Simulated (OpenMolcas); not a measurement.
# C8H16 (trans-1-ethyl-2-methylcyclopentane): RI-MP2/ANO-L-VDZP (RICD fitting)

Aim: the energy change on altering one bond length of C8H16 (trans-1-ethyl-2-methylcyclopentane) at RI-MP2/ANO-L-VDZP (RICD fitting), from 2 runs. 

Program for the calculation: OpenMolcas 26.06.

### 1 The structure to begin with

C8H16 has 24 atoms, charge 0, and is taken as a singlet. As SMILES, `CC[C@@H]1CCC[C@H]1C`. The shape is that of a GFN2-xTB optimisation. This is one conformer, not always the lowest.

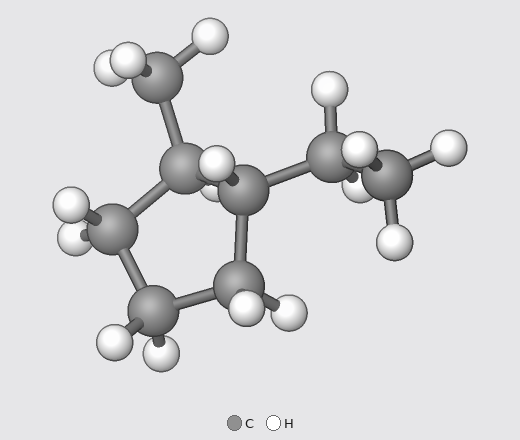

Viewed from a chosen angle; carbon grey, hydrogen white.

### 2 A single-point energy at RI-MP2/ANO-L-VDZP (RICD fitting)

Contents of input.xyz:

```xyz
24

C     -2.203860    -1.819090    -0.174250
C     -0.700830    -1.586470    -0.069720
C     -0.348710    -0.112780     0.114140
C     -0.718930     0.758100    -1.095680
C      0.293120     1.918460    -1.119940
C      1.270130     1.647090     0.029980
C      1.154360     0.145500     0.297440
C      1.694940    -0.253780     1.662640
H     -2.612010    -1.324230    -1.051820
H     -2.710650    -1.429370     0.705880
H     -2.419330    -2.882550    -0.250300
H     -0.210420    -1.964700    -0.970290
H     -0.314620    -2.153230     0.780350
H     -0.869830     0.263110     1.001300
H     -1.743830     1.120040    -1.028910
H     -0.634110     0.166810    -2.008700
H      0.823270     1.939480    -2.072610
H     -0.198640     2.883120    -0.997430
H      0.961560     2.192890     0.924150
H      2.288860     1.947600    -0.213690
H      1.700470    -0.401230    -0.478800
H      1.131200     0.236680     2.453950
H      1.628730    -1.329190     1.807890
H      2.739130     0.037740     1.754450
```

Contents of job.inp:

```
* C8H16 RI-MP2
>>> EXPORT MOLCAS_PRINT=2

&GATEWAY
 Coord
 input.xyz
 Basis
 ANO-L-VDZP
 Group
 NoSym
 RICD

&SEWARD

&SCF
 PrOrbitals
 0

&MBPT2
 Frozen
 8
```

Command:

```
$ export MOLCAS_MEM=1860
$ pymolcas job.inp > job.log
```

Standard output:

```text
--- Start Module: gateway ---
[...]
--- Stop Module: gateway /rc=_RC_ALL_IS_WELL_ ---
[...]
      Basis functions          192
[...]
--- Start Module: scf ---
[...]
       Convergence after  10 Iterations
[...]
::    Total SCF energy                               -312.3547693868
[...]
      Total spin, S                                     0.0000000000
[...]
      Total electronic charge=   64.000000
      Total            charge=   -0.000000
[...]
      Dipole Moment (debye):
      Origin of the operator (angstrom)=    0.0432    0.0683   -0.0348
                   X=  4.2686E-02               Y= -3.2775E-02               Z= -1.2098E-02           Total=  5.5160E-02
      Quadrupole Moment (debye*angstrom):
[...]
--- Stop Module: scf /rc=_RC_ALL_IS_WELL_ ---
[...]
--- Start Module: mbpt2 ---
[...]
WARNING!
Default frozen orbitals as non valence orbitals is overwritten by user input.
Default values:   8
[...]
       Reference weight ( Cref**2 )         =        0.71650
::    Total MBPT2 energy                             -313.4983332345
[...]
--- Stop Module: mbpt2 /rc=_RC_ALL_IS_WELL_ ---
[...]
```

Run time: 23 s. Hardware: 1 thread of AMD EPYC 9R45 (Zen 5), shared host; peak memory 0.16 GiB.

### 3 The distorted shape

Contents of input.xyz:

```xyz
24

C     -1.795721    -2.313936     0.703296
C     -0.292691    -2.081316     0.807826
C      0.059429    -0.607626     0.991686
C     -0.310791     0.263254    -0.218134
C      0.701259     1.423614    -0.242394
C      1.678269     1.152244     0.907526
C      1.562499    -0.349346     1.174986
C      2.103079    -0.748626     2.540186
H     -2.612010    -1.324230    -1.051820
H     -2.302511    -1.924216     1.583426
H     -2.011191    -3.377396     0.627246
H      0.197719    -2.459546    -0.092744
H      0.093519    -2.648076     1.657896
H     -0.461691    -0.231736     1.878846
H     -1.335691     0.625194    -0.151364
H     -0.225971    -0.328036    -1.131154
H      1.231409     1.444634    -1.195064
H      0.209499     2.388274    -0.119884
H      1.369699     1.698044     1.801696
H      2.696999     1.452754     0.663856
H      2.108609    -0.896076     0.398746
H      1.539339    -0.258166     3.331496
H      2.036869    -1.824036     2.685436
H      3.147269    -0.457106     2.631996
```

Contents of job.inp:

```
>>> EXPORT MOLCAS_PRINT=2

&GATEWAY
  Coord=input.xyz
  Basis=ANO-L-VDZP
  Group=NoSym
  RICD

&SEWARD

&SCF
  PrOrbitals=0

&MBPT2
  Frozen=8
```

Command:

```
$ export MOLCAS_MEM=1860
$ pymolcas job.inp > job.log
```

Standard output:

```text
--- Start Module: gateway ---
[...]
--- Stop Module: gateway /rc=_RC_ALL_IS_WELL_ ---
[...]
      Basis functions          192
[...]
--- Start Module: scf ---
[...]
       Convergence after  13 Iterations
[...]
::    Total SCF energy                               -312.1804673466
[...]
      Total spin, S                                     0.0000000000
[...]
      Total electronic charge=   64.000000
      Total            charge=   -0.000000
[...]
      Dipole Moment (debye):
      Origin of the operator (angstrom)=    0.4476   -0.4221    0.8348
                   X=  1.4330E+00               Y= -6.9434E-01               Z=  1.7544E+00           Total=  2.3693E+00
      Quadrupole Moment (debye*angstrom):
[...]
--- Stop Module: scf /rc=_RC_ALL_IS_WELL_ ---
[...]
--- Start Module: mbpt2 ---
[...]
WARNING!
Default frozen orbitals as non valence orbitals is overwritten by user input.
Default values:   8
[...]
       Reference weight ( Cref**2 )         =        0.69997
::    Total MBPT2 energy                             -313.3415380641
[...]
--- Stop Module: mbpt2 /rc=_RC_ALL_IS_WELL_ ---
[...]
```

Wall time 24 s (1 thread of AMD EPYC 9R45 (Zen 5), shared host); peak memory 0.16 GiB.

### 4 Results

At RI-MP2/ANO-L-VDZP (RICD fitting), 8 core orbitals frozen:

| quantity | value |
| --- | --- |
| first shape: total energy | -313.49833 Eh |
| first shape: dipole moment (mean-field density) | 0.06 D |
| first shape: HOMO energy (Hartree–Fock orbitals) | -11.57 eV |
| first shape: LUMO energy (Hartree–Fock orbitals) | 2.83 eV |
| first shape: HOMO–LUMO gap (Hartree–Fock orbitals) | 14.40 eV |
| first shape: correlation energy (8 core orbitals frozen) | -1143.6 mEh |
| distorted shape: total energy | -313.34154 Eh |
| distorted shape: dipole moment (mean-field density) | 2.37 D |
| distorted shape: HOMO energy (Hartree–Fock orbitals) | -9.22 eV |
| distorted shape: LUMO energy (Hartree–Fock orbitals) | 1.23 eV |
| distorted shape: HOMO–LUMO gap (Hartree–Fock orbitals) | 10.44 eV |
| distorted shape: correlation energy (8 core orbitals frozen) | -1161.1 mEh |
| energy change with the C1–H9 bond stretched from 1.087 to 2.174 Å | 4.267 eV |

**Reading.** One bond (distorted shape) is far stretched, which a spin-restricted single reference describes badly; perturbation theory on it can break down and give far too much correlation. With the C1–H9 bond stretched from 1.087 to 2.174 Å the energy rises by 4.27 eV (98 kcal/mol). The first shape isn't relaxed at this level, so the change isn't measured from a minimum. A restricted reference can't describe the breaking bond well at this length. Mulliken charges (first shape) of the mean-field density run from -0.09 on C8 to +0.12 on C7.
